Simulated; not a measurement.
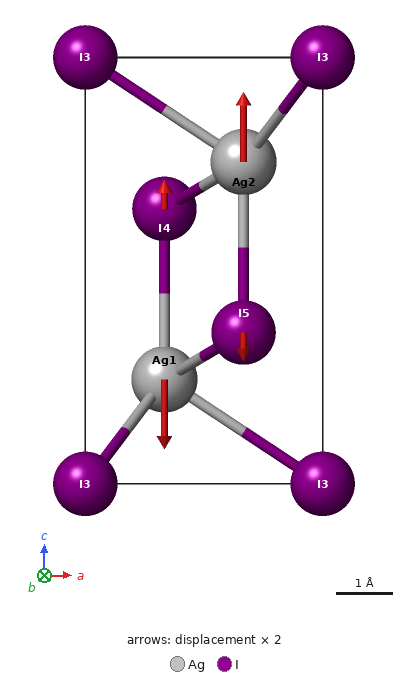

A relaxation of a crystal of Ag2I3 (built on the A-type sesquioxide_164 type) (coarse preliminary run). The starting structure is drawn; red arrows show the displacements (the part carried along by the change of the cell is left out), magnified 2 times.

The picture is a ball-and-stick view of the cell of the calculation, seen along the b axis.

Case: A-type sesquioxide type (P-3m1, No. 164).

All numbers below come from DFT PBE, scalar-relativistic, plane waves, PAW. Set-up: plane-wave cutoff 420 eV; k-point mesh 6 × 6 × 2; occupations gaussian; smearing width 0.1 eV; no spin polarisation; cell and atoms relaxed; force threshold 0.04 eV/Å; at most 70 steps.

Question: Atoms of which element are displaced furthest, and by how much?

Answer: Silver: up to 0.63 Å, against 0.27 Å for iodine.

Question: Describe the change and its energy.

Answer: After 12 accepted moves (16 points after the start) the energy has fallen by 188 meV per atom. The largest force component goes from 0.62 to 0.017 eV/Å. Pressure: 0.65 GPa at the start and 0.07 GPa at the end. The line search rejected the trial steps at points 8, 9 of the run, counted from 0. The SCF was repeated twice at an unchanged geometry on a basis and grid sized afresh for the cell, which shifted the energy by 9.4 meV per atom at most. The largest moves relative to the cell, 0.63 Å, are those of Ag1 and Ag2. Ag1 goes along −c. By element the largest moves are Ag 0.63 Å, I 0.27 Å. Cell: a = b 4.945 → 4.293 Å (−13.2 %), c 7.693 → 10.321 Å (+34.2 %). Volume +1.1 %. Near-neighbour distances that change, for instance: Ag1–I4 3.077 → 5.028 Å, Ag1–I3 3.421 → 3.121 Å, Ag1–I5 2.978 → 2.898 Å. Near contacts open: Ag1–I4 (3.08 → 5.03 Å), Ag2–I5 (3.08 → 5.03 Å). Bond angles that change, for instance: Ag1–I5–Ag1 112.3° → 95.6°, I5–Ag1–I5 112.3° → 95.6°, I3–Ag1–I5 75.9° → 88.6°. The space group stays P-3m1 (No. 164).

Limits of the set-up: the k-point mesh may be coarse for a cell with partly filled bands; an odd number of electrons was run without spin polarisation, which fails if the electron would localise.

The PBE cell relaxation behind this (5 atoms in its input) took 2.6 min on one thread of Arm Neoverse V2, with a peak memory of 0.45 GiB. The command was `dft run input.yaml --threads 1 --pin off --max-ram 2560MiB --backend cpu --events-out ev --progress --plain --runs-dir out`. The host was shared with other jobs. The program was a development build.
